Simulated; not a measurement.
# TaN$_{2}$H$_{4}$F$_{4}$: geometry relaxation

The run: geometry relaxation of TaN$_{2}$H$_{4}$F$_{4}$, multiplicity 2. Method and program: UKS PBE/def2-SVP.

It belongs to a series of runs on one base structure; here: end point A relaxed. Figures and captions count atoms from 1; the log counts them from 0 in places.

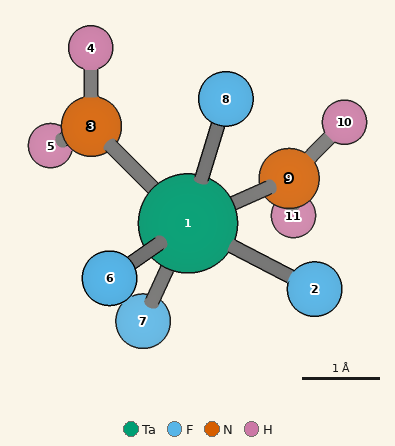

Fig. 1: The structure as given in the input (ball-and-stick view, seen at a tilt; atoms are numbered from 1 in the order of the input). Sticks mark near contacts.

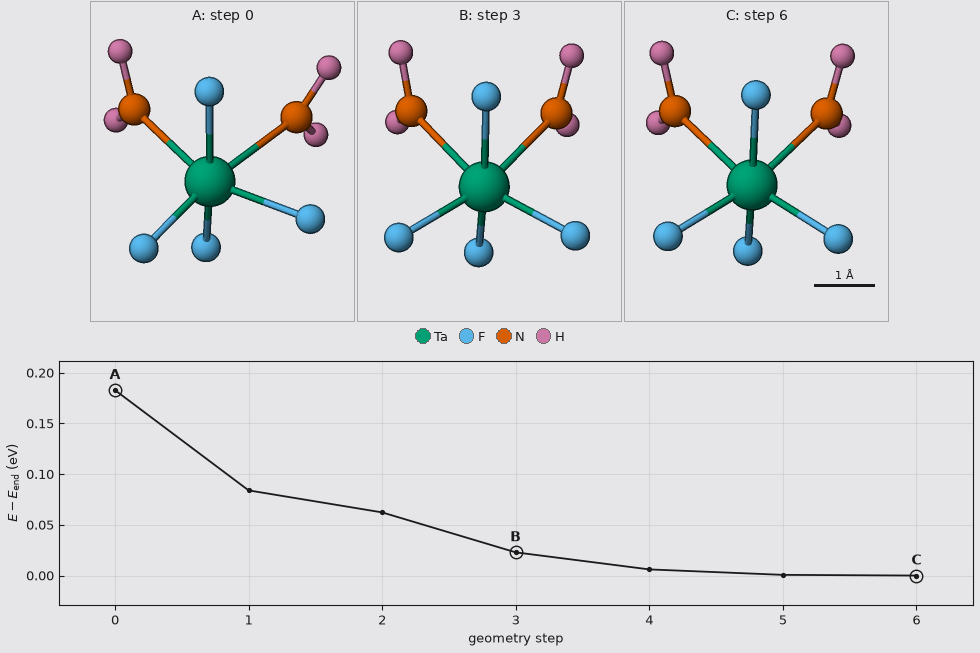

Fig. 2: Frames of the relaxation (ball-and-stick view, seen at a tilt) above the curves, on which the letters mark them (the first geometry is step 0 here and step 1 in the log).

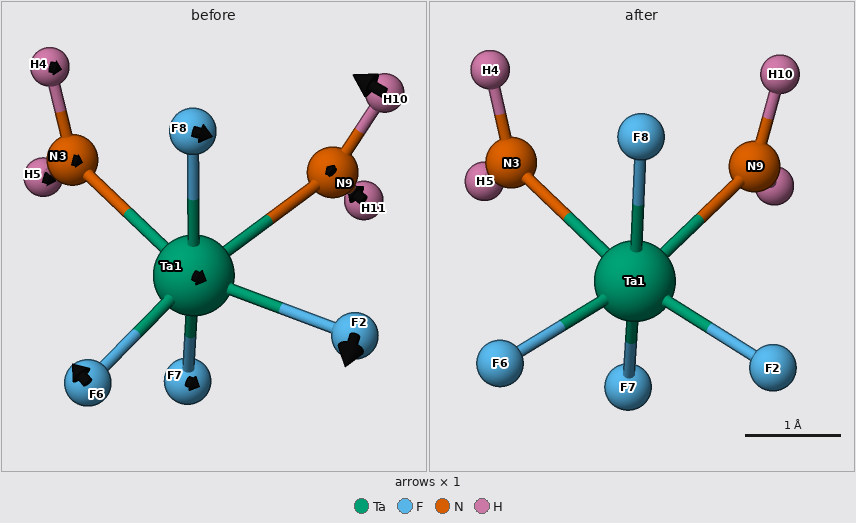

Fig. 3: Before (left) and after (right) the relaxation, at one scale (ball-and-stick view, seen at a tilt). The black arrows give the displacements, at true length. Over 6 geometry steps the energy falls by 0.183 eV. The largest force component goes from 0.74 to 0.012 eV/Å. The largest moves after the best rigid fit, 0.41 Å, are those of F2 and H10. Largest moves by element: H 0.41 Å, F 0.41 Å, Ta 0.16 Å, N 0.12 Å. Among the contacts that change: Ta1–N3 2.087 → 2.141 Å, Ta1–F2 1.923 → 1.901 Å, Ta1–N9 2.158 → 2.141 Å, N3–H4 1.039 → 1.029 Å. Among the angles that change: F2–Ta1–N9 75.5° → 94.1°, N3–Ta1–F6 106.3° → 94.1°, F2–Ta1–N3 155.8° → 167.6°. (Atoms are counted from 1 in the order of the input.)

These pictures come from the run below.

### Input
```yaml
crystal:
  periodic: [false, false, false]
  atoms:
    - { symbol: Ta, position_ang: [0.613161, -0.031927, -0.209657] }
    - { symbol: F, position_ang: [1.671142, -0.229751, -1.803452] }
    - { symbol: "N", position_ang: [0.269376, 0.084418, 1.845947] }
    - { symbol: H, position_ang: [0.257107, -0.737421, 2.481486] }
    - { symbol: H, position_ang: [0.309044, 0.946616, 2.413057] }
    - { symbol: F, position_ang: [-1.093263, 0.05678, -1.041582] }
    - { symbol: F, position_ang: [0.805101, 1.861187, -0.061412] }
    - { symbol: F, position_ang: [0.621533, -1.900509, 0.172929] }
    - { symbol: "N", position_ang: [2.653153, -0.033083, 0.49435] }
    - { symbol: H, position_ang: [3.276419, -0.849611, 0.645559] }
    - { symbol: H, position_ang: [3.207227, 0.833301, 0.672776] }
magnetization:
  spin_polarized: true
  initial_magnetization: 1
basis:
  gaussian: { orbitals: def2-SVP }
hamiltonian:
  xc: pbe
relax:
  f_tol: 0.03
  max_steps: 50
```

Launch command:
```bash
dft run input.yaml --threads 4 --pin off --max-ram 5120MiB --backend cpu --events-out ev --progress --plain --runs-dir out
```

### Output
```
The last accepted step is kept in [file] (removed where the run ends without a failure and the disk answers)
Engine: dft, aarch64-unknown-linux-gnu
Functional definition: PBE
  parameter kappa = 0.804
  parameter beta = 0.06672455060314922
  exchange = pbe_x(kappa = kappa, mu = beta*pi^2/3)
  correlation = pbe_c(beta = beta)
1472 factors; their error is unknown
mean field evaluation 1: about -15433.0418 eV, gradient 6.5e1 eV
mean field evaluation 2: about -15312.6827 eV, gradient 1.8e2 eV
mean field evaluation 4: about -15444.1151 eV, gradient 3.0e1 eV
mean field evaluation 8: about -15448.4740 eV, gradient 1.3e0 eV
mean field evaluation 16: about -15448.3975 eV, gradient 3.9e-3 eV
mean field -15448.39750871 eV, -567.7181371452 hartree, gradient 4.9e-5 eV, S^2 0.758109; 1 other end points of the search recorded, 0 dependent functions left out
the calculation of the forces begins
reference -15448.39757786 eV, -567.7181396863 hartree; 34, 33 occupied and 102, 103 virtual orbitals, 1472 factors
relax step   1: F+E_penalty+E_count = -15448.39750871 eV  Δ(F+E_penalty+E_count) = +0.000e0 eV  max|allowed force component| = 7.360e-1 eV/Å  Δτ_max = 0.0000 Å  (52 SCF iters, accepted)
these checks for a lower state are left out or cut short: starts, cluster_reference, orbital_swaps, neighbouring_geometries, increment
1472 factors; their error is unknown
mean field evaluation 32: about -15448.4963 eV, gradient 3.0e-4 eV
mean field -15448.49634153 eV, -567.7217691844 hartree, gradient 2.1e-5 eV, S^2 0.758992; 0 other end points of the search recorded, 0 dependent functions left out
the calculation of the forces begins
reference -15448.49641074 eV, -567.7217717278 hartree; 34, 33 occupied and 102, 103 virtual orbitals, 1472 factors
relax step   2: F+E_penalty+E_count = -15448.49634153 eV  Δ(F+E_penalty+E_count) = -9.883e-2 eV  max|allowed force component| = 7.821e-1 eV/Å  Δτ_max = 0.1910 Å  (43 SCF iters, accepted)
these checks for a lower state are left out or cut short: starts, cluster_reference, orbital_swaps, neighbouring_geometries, increment
1472 factors; their error is unknown
mean field -15448.51807405 eV, -567.7225678397 hartree, gradient 1.5e-5 eV, S^2 0.759334; 0 other end points of the search recorded, 0 dependent functions left out
the calculation of the forces begins
reference -15448.51814312 eV, -567.7225703778 hartree; 34, 33 occupied and 102, 103 virtual orbitals, 1472 factors
relax step   3: F+E_penalty+E_count = -15448.51807405 eV  Δ(F+E_penalty+E_count) = -2.173e-2 eV  max|allowed force component| = 9.519e-1 eV/Å  Δτ_max = 0.1760 Å  (44 SCF iters, accepted)
these checks for a lower state are left out or cut short: starts, cluster_reference, orbital_swaps, neighbouring_geometries, increment
1472 factors; their error is unknown
mean field -15448.55747314 eV, -567.7240157295 hartree, gradient 1.4e-5 eV, S^2 0.758640; 0 other end points of the search recorded, 0 dependent functions left out
the calculation of the forces begins
reference -15448.55754179 eV, -567.7240182526 hartree; 34, 33 occupied and 102, 103 virtual orbitals, 1472 factors
relax step   4: F+E_penalty+E_count = -15448.55747314 eV  Δ(F+E_penalty+E_count) = -3.940e-2 eV  max|allowed force component| = 3.632e-1 eV/Å  Δτ_max = 0.1954 Å  (42 SCF iters, accepted)
these checks for a lower state are left out or cut short: starts, cluster_reference, orbital_swaps, neighbouring_geometries, increment
1472 factors; their error is unknown
mean field -15448.57429361 eV, -567.7246338705 hartree, gradient 2.0e-5 eV, S^2 0.759316; 0 other end points of the search recorded, 0 dependent functions left out
the calculation of the forces begins
reference -15448.57436272 eV, -567.7246364101 hartree; 34, 33 occupied and 102, 103 virtual orbitals, 1472 factors
relax step   5: F+E_penalty+E_count = -15448.57429361 eV  Δ(F+E_penalty+E_count) = -1.682e-2 eV  max|allowed force component| = 3.102e-1 eV/Å  Δτ_max = 0.0793 Å  (42 SCF iters, accepted)
these checks for a lower state are left out or cut short: starts, cluster_reference, orbital_swaps, neighbouring_geometries, increment
1472 factors; their error is unknown
mean field evaluation 64: about -15448.5797 eV, gradient 1.5e-3 eV
mean field -15448.57967345 eV, -567.7248315757 hartree, gradient 1.8e-5 eV, S^2 0.759761; 0 other end points of the search recorded, 0 dependent functions left out
the calculation of the forces begins
reference -15448.57974247 eV, -567.7248341124 hartree; 34, 33 occupied and 102, 103 virtual orbitals, 1472 factors
relax step   6: F+E_penalty+E_count = -15448.57967345 eV  Δ(F+E_penalty+E_count) = -5.380e-3 eV  max|allowed force component| = 9.639e-2 eV/Å  Δτ_max = 0.0391 Å  (38 SCF iters, accepted)
these checks for a lower state are left out or cut short: starts, cluster_reference, orbital_swaps, neighbouring_geometries, increment
1472 factors; their error is unknown
mean field -15448.58036443 eV, -567.7248569690 hartree, gradient 1.9e-5 eV, S^2 0.759698; 0 other end points of the search recorded, 0 dependent functions left out
the calculation of the forces begins
reference -15448.58043353 eV, -567.7248595082 hartree; 34, 33 occupied and 102, 103 virtual orbitals, 1472 factors
relax step   7: F+E_penalty+E_count = -15448.58036443 eV  Δ(F+E_penalty+E_count) = -6.910e-4 eV  max|allowed force component| = 1.215e-2 eV/Å  Δτ_max = 0.0096 Å  (37 SCF iters, accepted)
1472 factors; their error is unknown
mean field evaluation 96: about -15448.5804 eV, gradient 4.1e-5 eV
mean field -15448.58036443 eV, -567.7248569690 hartree, gradient 2.0e-5 eV, S^2 0.759698; 1 other end points of the search recorded, 0 dependent functions left out
the calculation of the forces begins
reference -15448.58043353 eV, -567.7248595082 hartree; 34, 33 occupied and 102, 103 virtual orbitals, 1472 factors
Total energy: -15448.58043353 eV, -567.7248595082 hartree
Atom 0 at     0.700649    -0.034797    -0.337341 Å, force    -0.002708    -0.000376    -0.006563 eV/Å
Atom 1 at     1.397886    -0.155210    -2.101779 Å, force     0.000542     0.001465    -0.001433 eV/Å
Atom 2 at     0.360275     0.094328     1.772144 Å, force     0.001718    -0.000315     0.012148 eV/Å
Atom 3 at     0.370419    -0.711645     2.412197 Å, force    -0.000263     0.000319    -0.002077 eV/Å
Atom 4 at     0.419000     0.965836     2.316578 Å, force    -0.000393    -0.000992    -0.001814 eV/Å
Atom 5 at    -1.148940    -0.005861    -0.775629 Å, force    -0.001009    -0.001033     0.000021 eV/Å
Atom 6 at     0.885150     1.856423    -0.193362 Å, force     0.000197    -0.010385    -0.003261 eV/Å
Atom 7 at     0.777229    -1.905420     0.018194 Å, force    -0.002634     0.010159    -0.001993 eV/Å
Atom 8 at     2.630959    -0.038916     0.588785 Å, force     0.006859     0.000276     0.007193 eV/Å
Atom 9 at     3.073700    -0.871135     1.002032 Å, force    -0.000873     0.000779    -0.001191 eV/Å
Atom 10 at     3.123674     0.806397     0.908183 Å, force    -0.001436     0.000103    -0.001031 eV/Å
Dipole moment:     0.537683     0.042486     1.026525 e Å
```

### Trajectory as extended XYZ (Å, eV, eV/Å), 7 frames, from step=1 to step=7
```
11
Properties=species:S:1:pos:R:3:forces:R:3 step=1 energy=-15448.39751
Ta    0.6132   -0.0319   -0.2097    0.3464  -0.0316  -0.1842
F     1.6711   -0.2298   -1.8035   -0.4907  -0.0086  -0.3200
N     0.2694    0.0844    1.8459   -0.0178  -0.1712   0.3590
H     0.2571   -0.7374    2.4815    0.0315   0.3104  -0.3217
H     0.3090    0.9466    2.4131    0.0242  -0.1150  -0.1638
F    -1.0933    0.0568   -1.0416    0.0070  -0.0412   0.0208
F     0.8051    1.8612   -0.0614   -0.0312  -0.0534   0.0226
F     0.6215   -1.9005    0.1729   -0.0453   0.0329  -0.0408
N     2.6532   -0.0331    0.4944    0.7360   0.3022   0.7254
H     3.2764   -0.8496    0.6456   -0.2623   0.1438  -0.0224
H     3.2072    0.8333    0.6728   -0.2978  -0.3684  -0.0749
11
Properties=species:S:1:pos:R:3:forces:R:3 step=2 energy=-15448.49634
Ta    0.6280   -0.0358   -0.2433    0.3992  -0.0184  -0.7821
F     1.5316   -0.2304   -1.9339   -0.1751   0.0607   0.3592
N     0.3010    0.0827    1.8110   -0.0202  -0.0583   0.5152
H     0.3404   -0.7356    2.4392   -0.0380   0.1001  -0.1035
H     0.3928    0.9429    2.3716   -0.0277  -0.0460  -0.0850
F    -1.1008    0.0455   -1.0297    0.0211  -0.0057   0.1643
F     0.8035    1.8562   -0.0801   -0.0086  -0.0103  -0.0133
F     0.6196   -1.9052    0.1281    0.0268   0.0251   0.0302
N     2.6359   -0.0162    0.6143    0.1425   0.0384  -0.2955
H     3.2343   -0.8428    0.7791   -0.1386   0.0586   0.1209
H     3.2036    0.8388    0.7537   -0.1815  -0.1442   0.0895
11
Properties=species:S:1:pos:R:3:forces:R:3 step=3 energy=-15448.51807
Ta    0.6429   -0.0347   -0.2889    0.1286  -0.0151  -0.9519
F     1.4440   -0.2190   -2.0301   -0.1234   0.0687   0.4766
N     0.3424    0.0819    1.7783    0.0951   0.0023   0.3901
H     0.3964   -0.7341    2.4045   -0.0566   0.0217  -0.0330
H     0.4502    0.9424    2.3344   -0.0573  -0.0199  -0.0536
F    -1.1381    0.0373   -0.9591    0.1478  -0.0153   0.2146
F     0.8052    1.8575   -0.1228    0.0254  -0.0208  -0.0297
F     0.6492   -1.9022    0.0907    0.0420   0.0174   0.0048
N     2.6491   -0.0161    0.5688    0.7908  -0.2046   0.6528
H     3.1777   -0.8485    0.9457   -0.5586   0.6294  -0.3879
H     3.1710    0.8354    0.8885   -0.4338  -0.4636  -0.2827
11
Properties=species:S:1:pos:R:3:forces:R:3 step=4 energy=-15448.55747
Ta    0.6663   -0.0348   -0.3680    0.1823  -0.0094   0.3632
F     1.4866   -0.1692   -2.0776   -0.1200   0.0124  -0.0303
N     0.4121    0.0883    1.7481   -0.1914   0.0267   0.0029
H     0.4712   -0.7179    2.3816    0.0016  -0.0618   0.0227
H     0.5217    0.9570    2.2855    0.0005   0.0498   0.0157
F    -1.1909    0.0046   -0.7738    0.0877  -0.0112  -0.0827
F     0.8342    1.8566   -0.2064   -0.0038  -0.0347  -0.0633
F     0.7205   -1.9031    0.0071   -0.0064   0.0401  -0.0665
N     2.5861   -0.0322    0.6156    0.0713  -0.0092  -0.1868
H     3.0218   -0.8620    1.0384   -0.0124  -0.0393   0.0182
H     3.0603    0.8128    0.9595   -0.0093   0.0366   0.0068
11
Properties=species:S:1:pos:R:3:forces:R:3 step=5 energy=-15448.57429
Ta    0.6991   -0.0344   -0.3296   -0.1413   0.0106  -0.3102
F     1.4087   -0.1608   -2.0860    0.0547  -0.0028  -0.0931
N     0.3638    0.0918    1.7667    0.0492  -0.0046   0.1270
H     0.3998   -0.7154    2.4026   -0.0268  -0.0263   0.0397
H     0.4464    0.9603    2.3102   -0.0237   0.0439   0.0423
F    -1.1449   -0.0003   -0.7770   -0.0940  -0.0005  -0.0150
F     0.8619    1.8560   -0.2125    0.0548   0.1479   0.0614
F     0.7493   -1.9049    0.0008    0.0463  -0.1633   0.0859
N     2.6287   -0.0360    0.5929    0.0178  -0.0061   0.0555
H     3.0634   -0.8647    1.0191    0.0324  -0.0423   0.0051
H     3.1138    0.8084    0.9228    0.0305   0.0435   0.0014
11
Properties=species:S:1:pos:R:3:forces:R:3 step=6 energy=-15448.57967
Ta    0.6975   -0.0352   -0.3400    0.0584   0.0033   0.0964
F     1.3994   -0.1549   -2.1026   -0.0064  -0.0027  -0.0064
N     0.3599    0.0935    1.7723   -0.0155   0.0044  -0.0126
H     0.3673   -0.7114    2.4137    0.0057  -0.0099  -0.0106
H     0.4141    0.9647    2.3175    0.0068   0.0074  -0.0093
F    -1.1513   -0.0052   -0.7805   -0.0026  -0.0011  -0.0057
F     0.8881    1.8519   -0.1866   -0.0084   0.0639  -0.0169
F     0.7783   -1.9008    0.0266   -0.0094  -0.0621  -0.0151
N     2.6310   -0.0384    0.5879   -0.0045  -0.0028  -0.0190
H     3.0778   -0.8701    0.9975   -0.0108  -0.0121   0.0016
H     3.1278    0.8057    0.9042   -0.0135   0.0116  -0.0023
11
Properties=species:S:1:pos:R:3:forces:R:3 step=7 energy=-15448.58036
Ta    0.7006   -0.0348   -0.3373   -0.0027  -0.0004  -0.0066
F     1.3979   -0.1552   -2.1018    0.0005   0.0015  -0.0014
N     0.3603    0.0943    1.7721    0.0017  -0.0003   0.0121
H     0.3704   -0.7116    2.4122   -0.0003   0.0003  -0.0021
H     0.4190    0.9658    2.3166   -0.0004  -0.0010  -0.0018
F    -1.1489   -0.0059   -0.7756   -0.0010  -0.0010   0.0000
F     0.8851    1.8564   -0.1934    0.0002  -0.0104  -0.0033
F     0.7772   -1.9054    0.0182   -0.0026   0.0102  -0.0020
N     2.6310   -0.0389    0.5888    0.0069   0.0003   0.0072
H     3.0737   -0.8711    1.0020   -0.0009   0.0008  -0.0012
H     3.1237    0.8064    0.9082   -0.0014   0.0001  -0.0010
```

### Summary

| quantity | value |
| --- | --- |
| outcome | converged |
| total energy | −15448.5804 eV |
| mean-field energy | −15448.5804 eV |
| ⟨S²⟩ | 0.760 |
| largest force (length of the vector) at the end | 0.012 eV/Å |
| hardware | 4 threads of Arm Neoverse V2, 24 GiB of memory available, shared host |
| wall time | 23 s (CPU time 89 s) |
| peak memory | 0.25 GiB |
